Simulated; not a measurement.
# Bi2C: what a guessed cell relaxes into

Where does this trial cell of Bi2C go when cell and atoms are let free?

Program: an electronic-structure code. Level of theory: DFT PBE, scalar-relativistic, plane waves, PAW. These are calculated values, not measurements.

## Step 1: The structure to begin with

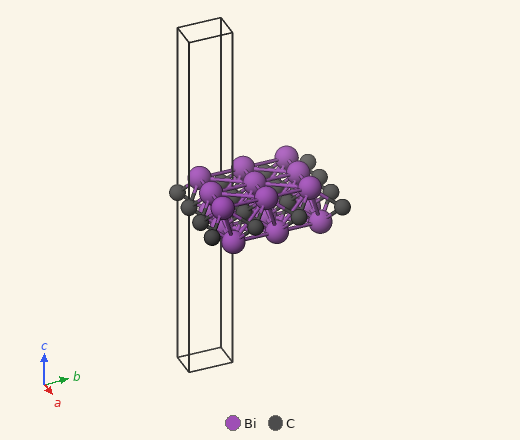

Start, viewed slightly off an axis; bismuth purple, carbon dark grey. 3×3×1 cells are drawn. Atoms on the faces are drawn again on the opposite ones.

Coordinates:

```
Bi C
1.0
     2.88542    0.00000    0.00000
    -1.44271    2.49885    0.00000
     0.00000    0.00000   17.00000
Bi C
2 1
Direct
  0.33333 0.66667 0.43579
  0.66667 0.33333 0.56421
  0.00000 0.00000 0.50000
```

A structure generator made this guess: species swapped into a sheet modelled on a layer of Ti2C, with Bi on the Ti sites. Lengths come from tabulated atomic sizes and are only a guess.

It is a sheet, periodic along a and b, with vacuum along c; volumes and pressures of the box carry no meaning, and space groups named for it are those of the box.

## Step 2: A first look at the guess

The input, input.yaml:

```yaml
crystal:
  lattice:
    - [2.88542373, 0.0, 0.0]
    - [-1.44271186, 2.49885025, 0.0]
    - [0.0, 0.0, 17.0]
  atoms:
    - { symbol: Bi, position: [0.33333333, 0.66666667, 0.43579262] }
    - { symbol: Bi, position: [0.66666667, 0.33333333, 0.56420738] }
    - { symbol: C, position: [0.0, 0.0, 0.5] }
  periodic: [true, true, false]
basis:
  ecutwfc: 420
kpoints:
  mp_grid: { grid: [6, 6, 1] }
hamiltonian:
  xc: pbe
scf:
  occupations: { method: gaussian, width: 0.1 }
  lower_state_search: "off"
output:
  forces: true
  stress: true
  eigenvalues: true
```

Command:

```console
$ dft run input.yaml --threads 1 --pin off --max-ram 2048MiB --backend cpu --events-out ev --progress --plain --runs-dir out
```

The program printed, cut to the lines that bear on the results:

```text
[...]
SCF converged after 9 iterations
Free energy (F): -25026.095215 eV
[...]
E sigma→0 (E₀):  -25026.086567 eV
Entropy (-TS):   -0.017295 eV (-5.765 meV/atom)
Fermi energy:    -2.649377 eV
[...]
--- Forces (eV/Å), atoms counted from 1 ---
  atom   1  Bi     0.00000000     0.00000000   -22.68208928
  atom   2  Bi    -0.00000000    -0.00000000    22.68208928
  atom   3  C      0.00000000     0.00000000     0.00000000
[...]
--- 2D stress c σ (N/m, compression-positive) ---
      113.235606       0.000000       0.000000
        0.000000     113.235606       0.000000
        0.000000       0.000000       0.000000
  P = ½ c Tr σ = 113.2356 N/m
--- Band table (eV; the first three rows and the last of 7) ---
  k-point 0: bands = ["-28.9744", "-28.8357", "-28.8357", "-28.5672", "-28.5672", "-28.4881", "-28.1210", "-28.1210", "-27.6588", "-27.6588", "-27.3732", "-19.4706", "-12.4107", "-7.4196", "-7.4196", "-7.2341", "-3.0665", "-0.9722 (-0.9732°)", "-0.8130 (-0.8150°)", "0.4550", "0.5729"]
[...]
  ° read free of the cell's end (the report's vacuum.weakly_bound_levels)
```

Wall time 3.7 s (1 thread of Arm Neoverse V1, shared host); peak memory 0.38 GiB.

The probe gives largest force 22.68 eV/Å, gap on this mesh none (metal). A cheap, loose relaxation comes first.

## Step 3: Rough relaxation on the coarse mesh

input.yaml: that of step 2 with these lines changed.

```diff
@@ -23 +23,6 @@
   eigenvalues: true
+relax:
+  adjacent_minimum: "off"
+  f_tol: 0.04
+  max_steps: 70
+  cell: { stress_2d_tol: 0.16 }
```

Command:

```console
$ dft run input.yaml --threads 1 --pin off --max-ram 2048MiB --backend cpu --events-out ev --progress --plain --runs-dir out
```

The program printed:

```text
Warning: crystal.periodic: the lattice vector that does not repeat stood 0.000° off the slab's normal, 17.000 Å along it as the deck builds it. The run solves the slab on a vector along the normal, 28.166 Å long, with every atom where it was (on the deck's vector they left 14.82 Å outside them, and the widest stretch free of ions among them is 1.09 Å). A fractional position that the run reports is one of the run's cell, which starts as this one, and not of the deck's: it goes into a deck with that cell's vectors. The slab on that cell runs as it stands in a deck that lists each atom with its symbol and moment, types crystal.periodic and leaves out crystal.checkpoint, crystal.saddle_side, crystal.structure_sha256, crystal.space_group, crystal.setting, crystal.reduce_to_primitive, crystal.supercell, crystal.defects and each atom's wyckoff. Where those keys changed the vectors of the plane, lay the indices of each lattice_plane and lattice_line anew on these rows. Along the normal they count this vector already. An outside_sphere can name other atoms there (type this run's as sites). In the order of the run's atom list the slab is: crystal.lattice: [[2.88542373, 0.0, 0.0], [-1.44271186, 2.49885025, 0.0], [0.0, -0.0, 28.166101840000003]]; position: [0.3333333299999999, 0.66666667, 0.2630280392396678]; position: [0.66666667, 0.33333333, 0.34053435986582364]; position: [0.0, 0.0, 0.3017811995527457];
Warning: RAYON_NUM_THREADS=1 ignored (pool sized by the plan → 1); use --threads N
crystal.periodic: the lattice vector that does not repeat stood 0.000° off the slab's normal, 17.000 Å along it as the deck builds it. The run solves the slab on a vector along the normal, 28.166 Å long, with every atom where it was (on the deck's vector they left 14.82 Å outside them, and the widest stretch free of ions among them is 1.09 Å). A fractional position that the run reports is one of the run's cell, which starts as this one, and not of the deck's: it goes into a deck with that cell's vectors. The slab on that cell runs as it stands in a deck that lists each atom with its symbol and moment, types crystal.periodic and leaves out crystal.checkpoint, crystal.saddle_side, crystal.structure_sha256, crystal.space_group, crystal.setting, crystal.reduce_to_primitive, crystal.supercell, crystal.defects and each atom's wyckoff. Where those keys changed the vectors of the plane, lay the indices of each lattice_plane and lattice_line anew on these rows. Along the normal they count this vector already. An outside_sphere can name other atoms there (type this run's as sites). In the order of the run's atom list the slab is: crystal.lattice: [[2.88542373, 0.0, 0.0], [-1.44271186, 2.49885025, 0.0], [0.0, -0.0, 28.166101840000003]]; position: [0.3333333299999999, 0.66666667, 0.2630280392396678]; position: [0.66666667, 0.33333333, 0.34053435986582364]; position: [0.0, 0.0, 0.3017811995527457];
Engine: dft, aarch64-unknown-linux-gnu
Pseudopotentials: kind: paw
Pseudopotential: Bi, paw, valence charge 15, recommended cutoff 420 eV (normal), Bi.paw
Pseudopotential: C, paw, valence charge 4, recommended cutoff 420 eV (normal), C.paw
Functional definition: PBE
  parameter kappa = 0.804
  parameter beta = 0.06672455060314922
  exchange = pbe_x(kappa = kappa, mu = beta*pi^2/3)
  correlation = pbe_c(beta = beta)
Crystal: 3 atoms, lattice volume = 203.084 Å³
Basis set: ecut = 420 eV, 3959 PW (Γ), exchange–correlation on 40×40×384 points (8 copies of the dense FFT grid, shifted against one another)
Bands: 21, of which v1, the nominal top of the filled ones, is band 17 counted from 1 (16 counted from 0)
Symmetry: 12 space group operations
Space group: P-3m1 (ITA 164), of the structure as read, at distance tolerance 5.9e-5 Å
k-points: 7 of 36
Non-local potential: Bi, projectors of the file, l = 0: 2, l = 1: 2, l = 2: 2, l = 3: 2
Non-local potential: C, projectors of the file, l = 0: 2, l = 1: 2, l = 2: 1
PAW form: soft (Blöchl's): semilocal exchange-correlation on the pseudo side does not see the compensation charge
PAW one-centre angular grid: Bi, 590 points (default); XC on 64 Gauss nodes
PAW one-centre angular grid: C, 110 points (default); XC on 64 Gauss nodes
Initial density: superposition of atomic densities (neutral atoms: chi_scale 0, normalization atom), corrected by the library's trained network
Initial wavefunctions: pseudopotential atomic-orbital guess
Functional: x = pbe(κ = 0.804, μ = 0.2195149727645171), c = pbe(β = 0.06672455060314922)
SCF iter   1: F=—  HF=-25026.115875 eV  |F-HF|=—  |Δ(HF+E_count)|=         —  Δρ=6.72e-3  dr2=9.59e-2  ethr=1.77e-3  ⟨swp⟩=19.1  Hψ=1831  notcnv=0
preconditioner: auto → LDOS  [insulator: Δε(μ)=0.398 eV  Ē_g=21.647 eV  σ=0.100 eV  W_gap=0.67  n_scr=18 (ndim 8)  ℏωp=15.2 eV  f_vac=0.754  D(μ)=3.43/eV (n_scr^D=14)  ε∞_Penn≈1.5  β→1.0]
SCF iter   2: F=—  HF=-25026.111608 eV  |F-HF|=—  |Δ(HF+E_count)|=   4.27e-3  Δρ=5.05e-3  dr2=7.39e-2  ethr=2.82e-4  ⟨swp⟩=4.1  Hψ=540  notcnv=0
SCF iter   3: F=—  HF=-25026.094975 eV  |F-HF|=—  |Δ(HF+E_count)|=   1.66e-2  Δρ=1.54e-3  dr2=6.30e-3  ethr=2.17e-4  ⟨swp⟩=3.3  Hψ=368  notcnv=0
SCF iter   4: F=—  HF=-25026.094985 eV  |F-HF|=—  |Δ(HF+E_count)|=   1.04e-5  Δρ=7.87e-4  dr2=1.25e-3  ethr=1.85e-5  ⟨swp⟩=4.0  Hψ=434  notcnv=0
SCF iter   5: F=—  HF=-25026.095076 eV  |F-HF|=—  |Δ(HF+E_count)|=   9.09e-5  Δρ=2.89e-4  dr2=2.48e-4  ethr=3.67e-6  ⟨swp⟩=3.3  Hψ=305  notcnv=0
SCF iter   6: F=—  HF=-25026.095092 eV  |F-HF|=—  |Δ(HF+E_count)|=   1.62e-5  Δρ=8.82e-5  dr2=4.75e-5  ethr=7.28e-7  ⟨swp⟩=4.0  Hψ=391  notcnv=0
SCF iter   7: F=—  HF=-25026.095214 eV  |F-HF|=—  |Δ(HF+E_count)|=   1.22e-4  Δρ=2.39e-5  dr2=1.90e-6  ethr=1.40e-7  ⟨swp⟩=3.9  Hψ=350  notcnv=0
SCF iter   8: F=—  HF=-25026.095215 eV  |F-HF|=—  |Δ(HF+E_count)|=   1.73e-7  Δρ=1.02e-5  dr2=1.85e-7  ethr=5.59e-9  ⟨swp⟩=4.9  Hψ=453  notcnv=0
iter 9 did not close the SCF: its close was put off until two iterations running show no level that it waits for move by more than its bar (scf_convergence_deferred on its scf_iter line)
SCF iter   9: F=-25026.095215 eV  HF=-25026.095215 eV  |F-HF|=7.36e-8  |Δ(HF+E_count)|=   2.88e-7  Δρ=4.33e-6  dr2=2.90e-8  ethr=2.94e-10  ⟨swp⟩=19.1  Hψ=1427  notcnv=0
SCF iter  10: F=-25026.095215 eV  HF=-25026.095215 eV  |F-HF|=3.08e-8  |Δ(HF+E_count)|=   5.60e-8  Δρ=1.34e-6  dr2=1.80e-9  ethr=8.52e-11  ⟨swp⟩=8.3  Hψ=1001  notcnv=0
SCF 1 converged in 10 iterations: F = -25026.095215 eV  dr2 = 1.80e-9
relax step   1: F+E_penalty+E_count = -25026.09521488 eV  Δ(F+E_penalty+E_count) = +0.000e0 eV  max|allowed force component| = 2.268e1 eV/Å  Δτ_max = 0.0000 Å  P = +113.235 N/m  Ω = 203.084 Å³  fix = [c, alpha, beta]  reactions: c +0.000 N/m  (10 SCF iters, dr2 threshold 1.00e-7 eV, accepted)
[... from here on, the SCF cycles and remarks between the steps are left out ...]
relax step   2: F+E_penalty+E_count = -25033.51853147 eV  Δ(F+E_penalty+E_count) = -7.423e0 eV  max|allowed force component| = 1.138e1 eV/Å  Δτ_max = 0.1919 Å  P = +70.025 N/m  Ω = 208.676 Å³  energy of the carried Pulay correction = -1.938e-3 eV  fix = [c, alpha, beta]  reactions: c +0.000 N/m  (12 SCF iters, dr2 threshold 3.00e-7 eV, accepted)
relax step   3: F+E_penalty+E_count = -25037.77564117 eV  Δ(F+E_penalty+E_count) = -4.257e0 eV  max|allowed force component| = 4.986e0 eV/Å  Δτ_max = 0.1250 Å  P = +34.018 N/m  Ω = 229.202 Å³  energy of the carried Pulay correction = -8.622e-3 eV  fix = [c, alpha, beta]  reactions: c +0.000 N/m  (10 SCF iters, dr2 threshold 3.00e-7 eV, accepted)
relax step   4: F+E_penalty+E_count = -25039.43295353 eV  Δ(F+E_penalty+E_count) = -1.657e0 eV  max|allowed force component| = 2.065e0 eV/Å  Δτ_max = 0.0749 Å  P = +15.970 N/m  Ω = 250.702 Å³  energy of the carried Pulay correction = -1.498e-2 eV  fix = [c, alpha, beta]  reactions: c +0.000 N/m  (9 SCF iters, dr2 threshold 3.00e-7 eV, accepted)
relax step   5: F+E_penalty+E_count = -25040.03312653 eV  Δ(F+E_penalty+E_count) = -6.002e-1 eV  max|allowed force component| = 8.563e-1 eV/Å  Δτ_max = 0.0306 Å  P = +4.882 N/m  Ω = 273.623 Å³  energy of the carried Pulay correction = -2.114e-2 eV  fix = [c, alpha, beta]  reactions: c +0.000 N/m  (7 SCF iters, dr2 threshold 3.00e-7 eV, accepted)
relax step   6: F+E_penalty+E_count = -25040.08637494 eV  Δ(F+E_penalty+E_count) = -5.325e-2 eV  max|allowed force component| = 6.660e-1 eV/Å  Δτ_max = 0.1055 Å  P = -0.948 N/m  Ω = 285.447 Å³  energy of the carried Pulay correction = -2.409e-2 eV  fix = [c, alpha, beta]  reactions: c -0.000 N/m  (8 SCF iters, dr2 threshold 3.00e-7 eV, accepted)
relax step   7: F+E_penalty+E_count = -25040.12482829 eV  Δ(F+E_penalty+E_count) = -3.845e-2 eV  max|allowed force component| = 1.721e-2 eV/Å  Δτ_max = 0.0564 Å  P = -0.640 N/m  Ω = 285.918 Å³  energy of the carried Pulay correction = -2.421e-2 eV  fix = [c, alpha, beta]  reactions: c -0.000 N/m  (7 SCF iters, dr2 threshold 3.00e-7 eV, accepted)
relax step   8: F+E_penalty+E_count = -25040.12650602 eV  Δ(F+E_penalty+E_count) = -1.678e-3 eV  max|allowed force component| = 9.920e-4 eV/Å  Δτ_max = 0.0005 Å  P = +0.014 N/m  Ω = 284.124 Å³  energy of the carried Pulay correction = -2.377e-2 eV  fix = [c, alpha, beta]  reactions: c +0.000 N/m  (4 SCF iters, dr2 threshold 3.00e-7 eV, accepted)
relax step   9: F+E_penalty+E_count = -25040.25041402 eV  Δ(F+E_penalty+E_count) = -1.239e-1 eV  max|allowed force component| = 6.931e-4 eV/Å  Δτ_max = 0.0000 Å  P = +2.233 N/m  Ω = 284.124 Å³  fix = [c, alpha, beta]  reactions: c +0.000 N/m  stress off target by 2.23e0 N/m on what of the cell is left free  SCF on the basis re-selected at this cell (its energy is not comparable with the rows above)  (7 SCF iters)
relax step  10: F+E_penalty+E_count = -25040.26907775 eV  Δ(F+E_penalty+E_count) = -1.866e-2 eV  max|allowed force component| = 1.403e-2 eV/Å  Δτ_max = 0.0063 Å  P = +0.721 N/m  Ω = 290.208 Å³  energy of the carried Pulay correction = -9.654e-4 eV  fix = [c, alpha, beta]  reactions: c +0.000 N/m  (6 SCF iters, dr2 threshold 3.00e-7 eV, accepted)
relax step  11: F+E_penalty+E_count = -25040.27146219 eV  Δ(F+E_penalty+E_count) = -2.384e-3 eV  max|allowed force component| = 2.670e-3 eV/Å  Δτ_max = 0.0069 Å  P = +0.058 N/m  Ω = 293.605 Å³  energy of the carried Pulay correction = -1.564e-3 eV  fix = [c, alpha, beta]  reactions: c +0.000 N/m  (5 SCF iters, dr2 threshold 3.00e-7 eV, accepted)
relax step  12: F+E_penalty+E_count = -25040.27299138 eV  Δ(F+E_penalty+E_count) = -1.529e-3 eV  max|allowed force component| = 2.824e-3 eV/Å  Δτ_max = 0.0000 Å  P = +0.053 N/m  Ω = 293.605 Å³  fix = [c, alpha, beta]  reactions: c +0.000 N/m  stress off target by 5.35e-2 N/m on what of the cell is left free  SCF on the basis re-selected at this cell (its energy is not comparable with the rows above)  (7 SCF iters)
basis re-selected at this cell: Δ(F+E_penalty+E_count) = -1.529e-3 eV, ΔP = -0.004 N/m vs the last step (what re-selecting the basis moved, of the pressure what is left beyond the Pulay correction that the steps carried, after the strain that the cell walked since its last selection, with what the two solves' SCF thresholds leave and, on support functions, any second-order correction that the steps lacked; it is no measure of the basis error at this ecutwfc). This SCF's stress stands 5.35e-2 N/m from its target on what of the cell is left free (relax.cell.stress_2d_tol is 1.60e-1 N/m) and its largest allowed force component is 2.82e-3 eV/Å (relax.f_tol is 4.00e-2 eV/Å): within both
SCF converged after 7 iterations
Free energy (F): -25040.272991 eV
Harris-Foulkes:  -25040.272991 eV  (|F-HF|=1.03e-9)
Internal energy: -25040.258020 eV  (E = F + TS)
E sigma→0 (E₀):  -25040.265506 eV
Entropy (-TS):   -0.014972 eV (-4.991 meV/atom)
Fermi energy:    -3.556928 eV
--- Per-component energies (eV) ---
  E_band       = -668.094831
  E_kinetic    = 686.516157
  E_local      = -55670.640413  (includes V_loc(G=0)·N_el)
  E_nonlocal   = 1149.538498
  E_hartree    = 27045.592552
  E_xc         = -348.877929
  E_vxc        = -345.746660  (∫ρ·V_xc dr)
  E_paw        = -21425.471953  (= ΣΔE_a)
  E_vpaw       = -578.946862  (= ΣTr[D̂ρ^β])
  E_aug_tail   = -0.000854  (compensation charges beyond the density's cutoff)
  E_ewald      = 23523.085924
  E_smearing   = -0.014972  (= −TS)
  E_closure    = -0.000000  (closes the sum)
  Σ components = -25040.272991   (vs F -25040.272991, Δ=0.00e0)
--- Forces (eV/Å), atoms counted from 1 ---
  atom   1  Bi    -0.00000000    -0.00000000     0.00282424
  atom   2  Bi     0.00000000     0.00000000    -0.00282424
  atom   3  C     -0.00000000     0.00000000     0.00000000
  max |Σ_I F_I| component: 2.31e-18 eV/Å
--- 2D stress c σ (N/m, compression-positive) ---
        0.053455      -0.000000       0.000000
       -0.000000       0.053455       0.000000
        0.000000       0.000000       0.000000
  P = ½ c Tr σ = 0.0535 N/m
--- Band table (eV; the first three rows and the last of 7) ---
  k-point 0: bands = ["-26.7404", "-26.7404", "-26.7397", "-26.7324", "-26.7324", "-26.7289", "-26.6379", "-26.6379", "-26.6156", "-26.6156", "-18.3719", "-15.9787", "-11.2416", "-5.9154", "-4.1605", "-4.1605", "-3.2912", "-1.1024 (-1.1033°)", "-0.3749 (-0.3925°)", "0.2717", "0.3473"]
  k-point 1: bands = ["-26.7563", "-26.7447", "-26.7111", "-26.7027", "-26.7011", "-26.6948", "-26.6563", "-26.6465", "-26.6349", "-26.6159", "-17.9164", "-15.5677", "-11.1005", "-6.2456", "-5.6129", "-4.6874", "-3.1690", "-1.6661", "-0.6598 (-0.6599°)", "-0.1664", "0.1795"]
  k-point 2: bands = ["-26.7887", "-26.7684", "-26.7224", "-26.6879", "-26.6676", "-26.6380", "-26.6243", "-26.6243", "-26.6150", "-26.6132", "-16.5916", "-14.5006", "-11.5945", "-8.0452", "-6.5561", "-5.5200", "-4.0830", "-3.6489", "-0.8690", "-0.2899", "-0.2003"]
  k-point 6: bands = ["-26.7436", "-26.6973", "-26.6973", "-26.6676", "-26.6664", "-26.6560", "-26.6560", "-26.6515", "-26.6161", "-26.6161", "-13.7659", "-13.7659", "-13.5715", "-7.9833", "-7.8564", "-7.8564", "-4.0663", "-4.0663", "-3.5821", "-0.5006", "0.5274"]
  ° read free of the cell's end (the report's vacuum.weakly_bound_levels)
--- Relaxed structure (10 steps of the walk, 10 accepted, 2 SCFs on fresh bases) ---
  F+E_penalty+E_count = -25040.27299138 eV   max|allowed force component| = 2.824e-3 eV/Å   (the final SCF, on the basis selected at the relaxed cell)
  cell:  # Å, volume = 293.6049 Å³
    - [3.4693886419852276, -3.4709850009942896e-9, -7.008535340082884e-82]
    - [-1.7346943179866527, 3.0045787012958947, 9.218557582630798e-83]
    - [-6.841391030498902e-81, -2.9107977445383764e-81, 28.166101840000003]
  atoms:
    - { symbol: Bi, position: [0.3333333333333333, 0.6666666666666666, 0.2467368865980797] }
    - { symbol: Bi, position: [0.6666666666666665, 0.33333333333333326, 0.35682551250741185] }
    - { symbol: C, position: [-1.9334719313845193e-34, -2.5690881164472436e-34, 0.3017811995527457] }
```

It took 47 s on 1 thread of Arm Neoverse V1, shared host; peak memory 0.45 GiB.

Relaxation path:

| step | energy from step 1 (eV/cell) | largest force component (eV/Å) | area (Å²) |
| --- | --- | --- | --- |
| 1 | 0.0000 | 22.6821 | 7.210 |
| 2 | -7.4233 | 11.3788 | 7.409 |
| 3 | -11.6804 | 4.9856 | 8.138 |
| 4 | -13.3377 | 2.0647 | 8.901 |
| 5 | -13.9379 | 0.8563 | 9.715 |
| 6 | -13.9912 | 0.6660 | 10.134 |
| 7 | -14.0296 | 0.0172 | 10.151 |
| 8 | -14.0313 | 0.0010 | 10.087 |
| 9 | -14.1552 | 0.0007 | 10.087 |
| 10 | -14.1739 | 0.0140 | 10.303 |
| 11 | -14.1762 | 0.0027 | 10.424 |
| 12 | -14.1778 | 0.0028 | 10.424 |

Step 1 is the start. The plane-wave basis is chosen anew at steps 9, 12, where the geometry repeats and the energy can jump. The program itself set the box along c to 28.2 Å, to cut off the images.

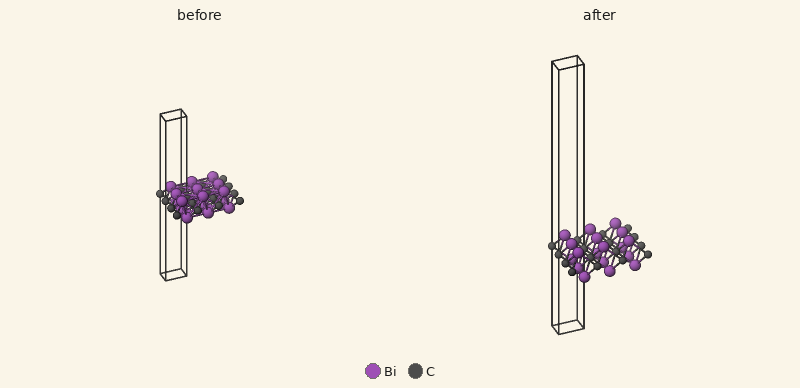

The sheet before (left) and after (right) the relaxation, at one scale.

|  | before | after |
| --- | --- | --- |
| a (Å) | 2.885 | 3.469 |
| b (Å) | 2.885 | 3.469 |
| γ (°) | 120.0 | 120.0 |
| area (Å²/atom) | 2.40 | 3.47 |
| thickness between outermost nuclei (Å) | 2.18 | 3.10 |
| shortest distance (Å) | 1.992 | 2.533 |
| layer group | p-3m1 (No. 72) | p-3m1 (No. 72) |

(Part 1 of 2 ends here.)
